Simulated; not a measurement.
**Run report: C₃H₉Si, geometry relaxation**

- system: C₃H₉Si, multiplicity 2
- method: B3LYP/def2-SVP, UKS

Figures and captions count atoms from 1; the log counts them from 0 in places.

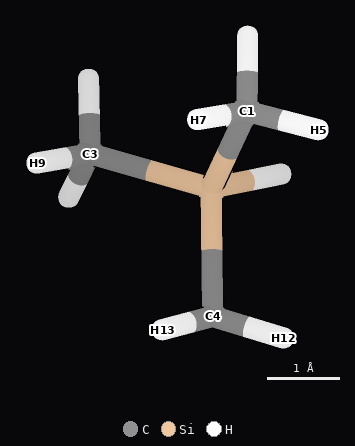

Figure 1. The input geometry (stick view, seen at a tilt; atoms are numbered from 1 in the order of the input).

Summary:

```csv
quantity,value
outcome,converged
total energy,−409.034278 hartree
basis functions,105
largest force,0.005 eV/Å
⟨S²⟩,0.753
SCF solution under orbital rotations,stable
dipole moment,0.59 D
hardware,"1 thread of Arm Neoverse V1, 112 GiB of memory available, shared host"
wall time,59 s
peak memory,0.29 GiB
```

The input:
```yaml
crystal:
  periodic: [false, false, false]
  atoms:
    - {symbol: C, position_ang: [-0.956800, 1.082600, -1.038400]}
    - {symbol: Si, position_ang: [-0.338800, -0.014600, 0.348900]}
    - {symbol: C, position_ang: [1.239400, 0.684100, 1.077800]}
    - {symbol: C, position_ang: [-0.051300, -1.756700, -0.277600]}
    - {symbol: H, position_ang: [-1.888100, 0.697200, -1.460900]}
    - {symbol: H, position_ang: [-1.145900, 2.098700, -0.683100]}
    - {symbol: H, position_ang: [-0.221600, 1.141300, -1.845900]}
    - {symbol: H, position_ang: [-1.379500, -0.059300, 1.420400]}
    - {symbol: H, position_ang: [2.029000, 0.733500, 0.322800]}
    - {symbol: H, position_ang: [1.601800, 0.063500, 1.901200]}
    - {symbol: H, position_ang: [1.081800, 1.694100, 1.464300]}
    - {symbol: H, position_ang: [-0.968800, -2.184000, -0.689800]}
    - {symbol: H, position_ang: [0.706900, -1.767300, -1.065700]}
basis:
  gaussian:
    orbitals: def2-SVP
magnetization:
  spin_polarized: true
  initial_magnetization: 1
hamiltonian:
  xc: {name: B3LYP}
relax: {}
```

Launched with:
```bash
dft run in.yaml --threads 1 --pin off --max-ram 3480MiB --events-out events.jsonl --progress --plain --runs-dir runs
```

What the program printed:
```
The last accepted step is kept in runs//last_step.txt (removed where the run ends without a failure and the disk answers)
Functional definition: B3LYP
  name "B3LYP"
  parameter a0 = 0.2
  parameter ax = 0.72
  parameter ac = 0.81
  exchange = (1 - a0 - ax)*slater_x + ax*b88_x + a0*exact_x
  correlation = (1 - ac)*vwn_rpa_c + ac*lyp_c
1159 factors; integrals over basis functions are off by at most 3.3e-4 eV
mean field evaluation 1: about -11119.4805 eV, gradient 4.6e1 eV
mean field evaluation 2: about -11116.0528 eV, gradient 5.0e1 eV
mean field evaluation 4: about -11130.0291 eV, gradient 1.6e0 eV
mean field evaluation 8: about -11130.0485 eV, gradient 8.6e-2 eV
mean field evaluation 16: about -11130.0485 eV, gradient 6.0e-5 eV
mean field -11130.04854041 eV, -409.0217396423 hartree, gradient 6.0e-5 eV, S^2 0.752970; 0 other end points of the search recorded, 0 dependent functions left out
the calculation of the forces begins
reference -11130.04878901 eV, -409.0217487782 hartree; 21, 20 occupied and 84, 85 virtual orbitals, 1159 factors
relax step   1: F+E_penalty+E_count = -11130.04854041 eV  Δ(F+E_penalty+E_count) = +0.000e0 eV  max|allowed force component| = 1.284e0 eV/Å  Δτ_max = 0.0000 Å  (28 SCF iters, accepted)
these checks for a lower state are left out or cut short: starts, cluster_reference, orbital_swaps, neighbouring_geometries, increment
1159 factors; integrals over basis functions are off by at most 4.1e-4 eV
mean field -11130.26780489 eV, -409.0297974633 hartree, gradient 1.1e-5 eV, S^2 0.753741; 0 other end points of the search recorded, 0 dependent functions left out
the calculation of the forces begins
reference -11130.26805869 eV, -409.0298067903 hartree; 21, 20 occupied and 84, 85 virtual orbitals, 1159 factors
relax step   2: F+E_penalty+E_count = -11130.26780489 eV  Δ(F+E_penalty+E_count) = -2.193e-1 eV  max|allowed force component| = 1.224e0 eV/Å  Δτ_max = 0.1932 Å  (30 SCF iters, accepted)
these checks for a lower state are left out or cut short: starts, cluster_reference, orbital_swaps, neighbouring_geometries, increment
1159 factors; integrals over basis functions are off by at most 4.5e-4 eV
mean field -11130.36071544 eV, -409.0332118629 hartree, gradient 1.3e-5 eV, S^2 0.753662; 0 other end points of the search recorded, 0 dependent functions left out
the calculation of the forces begins
reference -11130.36097118 eV, -409.0332212613 hartree; 21, 20 occupied and 84, 85 virtual orbitals, 1159 factors
relax step   3: F+E_penalty+E_count = -11130.36071544 eV  Δ(F+E_penalty+E_count) = -9.291e-2 eV  max|allowed force component| = 6.598e-1 eV/Å  Δτ_max = 0.1298 Å  (30 SCF iters, accepted)
these checks for a lower state are left out or cut short: starts, cluster_reference, orbital_swaps, neighbouring_geometries, increment
1159 factors; integrals over basis functions are off by at most 4.7e-4 eV
mean field evaluation 32: about -11130.3377 eV, gradient 2.2e0 eV
mean field -11130.38798246 eV, -409.0342139076 hartree, gradient 1.3e-5 eV, S^2 0.753491; 0 other end points of the search recorded, 0 dependent functions left out
the calculation of the forces begins
reference -11130.38823841 eV, -409.0342233134 hartree; 21, 20 occupied and 84, 85 virtual orbitals, 1159 factors
relax step   4: F+E_penalty+E_count = -11130.38798246 eV  Δ(F+E_penalty+E_count) = -2.727e-2 eV  max|allowed force component| = 1.487e-1 eV/Å  Δτ_max = 0.0927 Å  (29 SCF iters, accepted)
these checks for a lower state are left out or cut short: starts, cluster_reference, orbital_swaps, neighbouring_geometries, increment
1159 factors; integrals over basis functions are off by at most 4.6e-4 eV
mean field -11130.38916198 eV, -409.0342572540 hartree, gradient 7.5e-6 eV, S^2 0.753482; 0 other end points of the search recorded, 0 dependent functions left out
the calculation of the forces begins
reference -11130.38941786 eV, -409.0342666574 hartree; 21, 20 occupied and 84, 85 virtual orbitals, 1159 factors
relax step   5: F+E_penalty+E_count = -11130.38916198 eV  Δ(F+E_penalty+E_count) = -1.180e-3 eV  max|allowed force component| = 6.665e-2 eV/Å  Δτ_max = 0.0120 Å  (25 SCF iters, accepted)
these checks for a lower state are left out or cut short: starts, cluster_reference, orbital_swaps, neighbouring_geometries, increment
1159 factors; integrals over basis functions are off by at most 4.6e-4 eV
mean field -11130.38945831 eV, -409.0342681440 hartree, gradient 1.4e-5 eV, S^2 0.753480; 0 other end points of the search recorded, 0 dependent functions left out
the calculation of the forces begins
reference -11130.38971415 eV, -409.0342775459 hartree; 21, 20 occupied and 84, 85 virtual orbitals, 1159 factors
relax step   6: F+E_penalty+E_count = -11130.38945831 eV  Δ(F+E_penalty+E_count) = -2.963e-4 eV  max|allowed force component| = 3.940e-3 eV/Å  Δτ_max = 0.0129 Å  (25 SCF iters, accepted)
1159 factors; integrals over basis functions are off by at most 4.6e-4 eV
mean field evaluation 64: about -11130.3895 eV, gradient 4.3e-3 eV
```

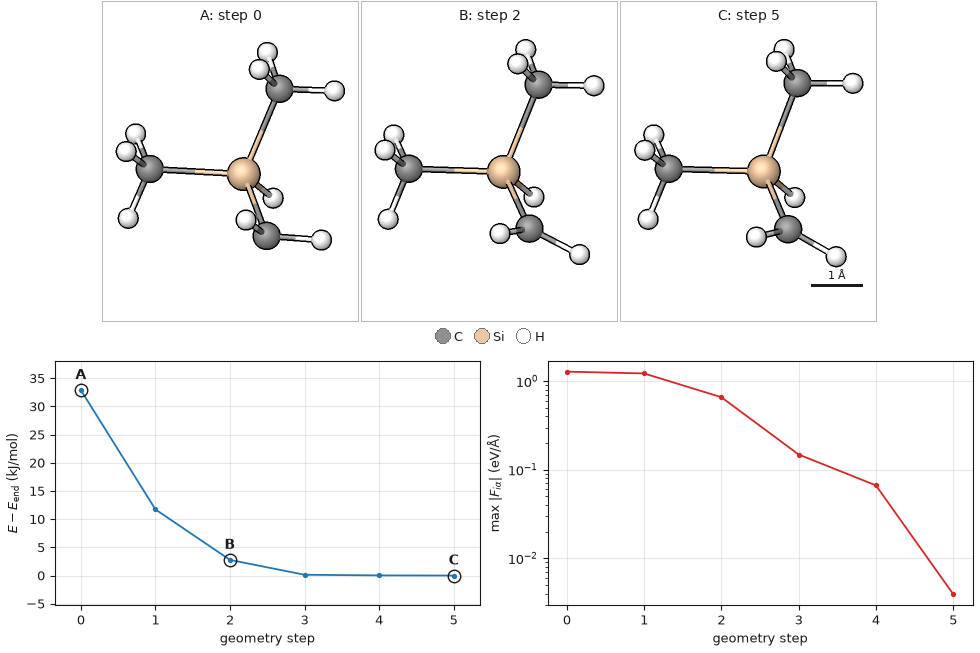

Figure 2. Frames of the relaxation (ball-and-stick view, seen at a tilt) above the curves, on which the letters mark them (the first geometry is step 0 here and step 1 in the log).

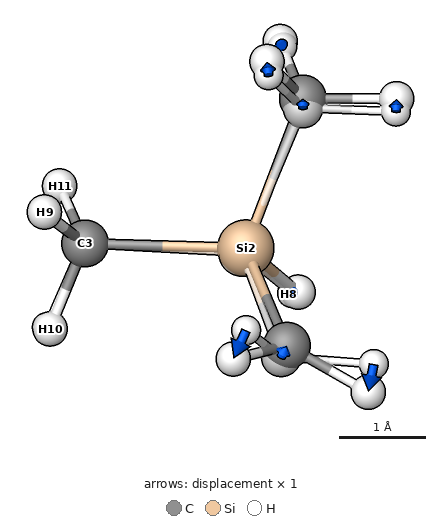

Figure 3. Start (faint) and end (solid) with the displacements as blue arrows, at true length (ball-and-stick view, seen at a tilt). The two geometries are laid on each other by the best rigid fit. The largest move after the best rigid fit is that of H13, 0.37 Å. Largest moves by element: H 0.37 Å, C 0.17 Å, Si 0.07 Å. Among the contacts that change: C1–Si2 1.874 → 1.897 Å, Si2–C3 1.874 → 1.891 Å, Si2–C4 1.874 → 1.862 Å, C1–H5 1.093 → 1.102 Å. Among the angles that change: Si2–C4–H12 111.2° → 123.0°, H12–C4–H13 107.8° → 114.1°. Over 5 geometry steps the energy falls by 32.9 kJ/mol. The largest force component goes from 1.3 to 0.0039 eV/Å. (Atoms are counted from 1 in the order of the input.)

```
mean field -11130.38945831 eV, -409.0342681440 hartree, gradient 1.4e-5 eV, S^2 0.753480; 1 other end points of the search recorded, 0 dependent functions left out
the calculation of the forces begins
reference -11130.38971415 eV, -409.0342775459 hartree; 21, 20 occupied and 84, 85 virtual orbitals, 1159 factors
Total energy: -11130.38971415 eV, -409.0342775459 hartree
Atom 0 at    -0.990639     1.205857    -1.045746 Å, force    -0.002760    -0.001722     0.000868 eV/Å
Atom 1 at    -0.366080     0.005718     0.283293 Å, force    -0.001828     0.001961     0.002423 eV/Å
Atom 2 at     1.236169     0.664784     1.040454 Å, force    -0.000599    -0.000786     0.001377 eV/Å
Atom 3 at    -0.091608    -1.693077    -0.428790 Å, force     0.003666     0.000961    -0.000225 eV/Å
Atom 4 at    -1.932134     0.848754    -1.493078 Å, force    -0.002817     0.000490    -0.000332 eV/Å
Atom 5 at    -1.177273     2.202859    -0.612257 Å, force     0.000912    -0.002359    -0.000170 eV/Å
Atom 6 at    -0.252340     1.318373    -1.856527 Å, force     0.002135     0.002567    -0.001377 eV/Å
Atom 7 at    -1.418339    -0.094190     1.345360 Å, force     0.003940     0.000772    -0.003340 eV/Å
Atom 8 at     2.031473     0.738242     0.279734 Å, force    -0.001669    -0.001417     0.000781 eV/Å
Atom 9 at     1.598405     0.005695     1.845798 Å, force     0.000893     0.000043    -0.000774 eV/Å
Atom 10 at     1.086208     1.670044     1.467602 Å, force     0.000359     0.000727     0.000117 eV/Å
Atom 11 at    -0.885392    -2.446215    -0.502137 Å, force    -0.001286     0.000215    -0.000781 eV/Å
Atom 12 at     0.869650    -2.013743    -0.849706 Å, force    -0.000947    -0.001453     0.001435 eV/Å
Dipole moment:     0.082089     0.025324    -0.088095 e Å
```

Trajectory as extended XYZ (Å, eV, eV/Å), 6 frames, from step=1 to step=6:
```
13
Properties=species:S:1:pos:R:3:forces:R:3 step=1 energy=-11130.04854
C    -0.9568    1.0826   -1.0384   -0.0134  -0.1345  -0.2055
Si   -0.3388   -0.0146    0.3489    0.1178  -0.3861   0.9117
C     1.2394    0.6841    1.0778   -0.0480   0.0344  -0.0375
C    -0.0513   -1.7567   -0.2776   -0.5400   1.2841  -0.9645
H    -1.8881    0.6972   -1.4609   -0.2738  -0.0861  -0.1383
H    -1.1459    2.0987   -0.6831   -0.0403   0.2852   0.1758
H    -0.2216    1.1413   -1.8459    0.1937   0.0347  -0.2429
H    -1.3795   -0.0593    1.4204   -0.0894   0.0412   0.0249
H     2.0290    0.7335    0.3228    0.2500   0.0229  -0.2087
H     1.6018    0.0635    1.9012    0.0915  -0.1823   0.2244
H     1.0818    1.6941    1.4643   -0.0237   0.3109   0.1155
H    -0.9688   -2.1840   -0.6898   -0.2064  -0.7096   0.2603
H     0.7069   -1.7673   -1.0657    0.5820  -0.5147   0.0847
13
Properties=species:S:1:pos:R:3:forces:R:3 step=2 energy=-11130.26780
C    -0.9687    1.1174   -1.0392   -0.0472   0.2282   0.0014
Si   -0.3496    0.0181    0.3614   -0.0139  -0.4414  -0.1983
C     1.2473    0.7041    1.0861    0.0426  -0.0756   0.0154
C    -0.1011   -1.6876   -0.3882   -0.0214  -0.8304  -1.2245
H    -1.9091    0.7409   -1.4672   -0.0535  -0.0438  -0.0060
H    -1.1535    2.1337   -0.6601   -0.0436   0.1381  -0.0216
H    -0.2304    1.1880   -1.8520    0.0539  -0.0111  -0.0340
H    -1.4053   -0.0279    1.4228    0.0336  -0.0640  -0.0074
H     2.0377    0.7599    0.3223    0.0426   0.0018  -0.0552
H     1.6129    0.0601    1.8993    0.0392  -0.0290   0.0667
H     1.1028    1.7149    1.4954   -0.0389   0.0658   0.0210
H    -0.9718   -2.3711   -0.6582    0.8632   0.7299   0.5202
H     0.7970   -1.9374   -1.0485   -0.8565   0.3314   0.9225
13
Properties=species:S:1:pos:R:3:forces:R:3 step=3 energy=-11130.36072
C    -0.9827    1.1716   -1.0455   -0.0165   0.1512   0.0389
Si   -0.3574    0.0180    0.3181   -0.0418  -0.2345  -0.1738
C     1.2419    0.6821    1.0645    0.0577  -0.0314   0.0174
C    -0.1034   -1.6795   -0.4287    0.0847  -0.6598  -0.4019
H    -1.9229    0.7998   -1.4817   -0.0161  -0.0197  -0.0054
H    -1.1721    2.1818   -0.6451   -0.0092   0.0215  -0.0127
H    -0.2438    1.2616   -1.8578    0.0131  -0.0081  -0.0126
H    -1.4051   -0.0596    1.3848   -0.0009  -0.0380  -0.0076
H     2.0351    0.7555    0.3028    0.0132   0.0070  -0.0130
H     1.6067    0.0224    1.8679    0.0068  -0.0025   0.0103
H     1.0920    1.6855    1.4945   -0.0113   0.0184  -0.0024
H    -0.9221   -2.4334   -0.5558    0.4874   0.5313   0.1642
H     0.8418   -1.9926   -0.9439   -0.5671   0.2647   0.3985
13
Properties=species:S:1:pos:R:3:forces:R:3 step=4 energy=-11130.38798
C    -0.9920    1.2138   -1.0475    0.0121  -0.0153   0.0152
Si   -0.3644    0.0087    0.2805   -0.0310   0.0495  -0.0207
C     1.2372    0.6621    1.0417    0.0214   0.0164   0.0238
C    -0.0951   -1.6885   -0.4355    0.0127  -0.1487  -0.0236
H    -1.9308    0.8472   -1.4937    0.0039   0.0130  -0.0054
H    -1.1848    2.2162   -0.6258    0.0196  -0.0646   0.0100
H    -0.2522    1.3216   -1.8586   -0.0162   0.0025   0.0083
H    -1.4109   -0.0977    1.3468   -0.0119   0.0073  -0.0044
H     2.0352    0.7437    0.2842   -0.0129  -0.0009   0.0088
H     1.5987   -0.0016    1.8446   -0.0075   0.0102  -0.0213
H     1.0816    1.6638    1.4768    0.0126  -0.0129  -0.0106
H    -0.8789   -2.4579   -0.4816    0.0280   0.0909   0.0065
H     0.8644   -2.0181   -0.8577   -0.0307   0.0526   0.0135
13
Properties=species:S:1:pos:R:3:forces:R:3 step=5 energy=-11130.38916
C    -0.9910    1.2080   -1.0470    0.0054  -0.0065  -0.0001
Si   -0.3650    0.0079    0.2830   -0.0082   0.0142  -0.0059
C     1.2372    0.6638    1.0421    0.0018   0.0110   0.0139
C    -0.0934   -1.6900   -0.4309    0.0062  -0.0667  -0.0184
H    -1.9308    0.8454   -1.4939    0.0017   0.0071  -0.0007
H    -1.1809    2.2076   -0.6201    0.0066  -0.0223   0.0055
H    -0.2516    1.3176   -1.8577   -0.0074   0.0028   0.0040
H    -1.4147   -0.0947    1.3466   -0.0041   0.0046  -0.0011
H     2.0343    0.7417    0.2837   -0.0052  -0.0018  -0.0005
H     1.5985    0.0021    1.8461   -0.0024   0.0029  -0.0081
H     1.0843    1.6671    1.4737    0.0069  -0.0043  -0.0041
H    -0.8824   -2.4508   -0.4905    0.0040   0.0351   0.0069
H     0.8636   -2.0127   -0.8610   -0.0052   0.0239   0.0085
13
Properties=species:S:1:pos:R:3:forces:R:3 step=6 energy=-11130.38946
C    -0.9906    1.2059   -1.0457   -0.0028  -0.0017   0.0009
Si   -0.3661    0.0057    0.2833   -0.0018   0.0020   0.0024
C     1.2362    0.6648    1.0405   -0.0006  -0.0008   0.0014
C    -0.0916   -1.6931   -0.4288    0.0037   0.0010  -0.0002
H    -1.9321    0.8488   -1.4931   -0.0028   0.0005  -0.0003
H    -1.1773    2.2029   -0.6123    0.0009  -0.0024  -0.0002
H    -0.2523    1.3184   -1.8565    0.0021   0.0026  -0.0014
H    -1.4183   -0.0942    1.3454    0.0039   0.0008  -0.0033
H     2.0315    0.7382    0.2797   -0.0017  -0.0014   0.0008
H     1.5984    0.0057    1.8458    0.0009   0.0000  -0.0008
H     1.0862    1.6700    1.4676    0.0004   0.0007   0.0001
H    -0.8854   -2.4462   -0.5021   -0.0013   0.0002  -0.0008
H     0.8697   -2.0137   -0.8497   -0.0009  -0.0015   0.0014
```
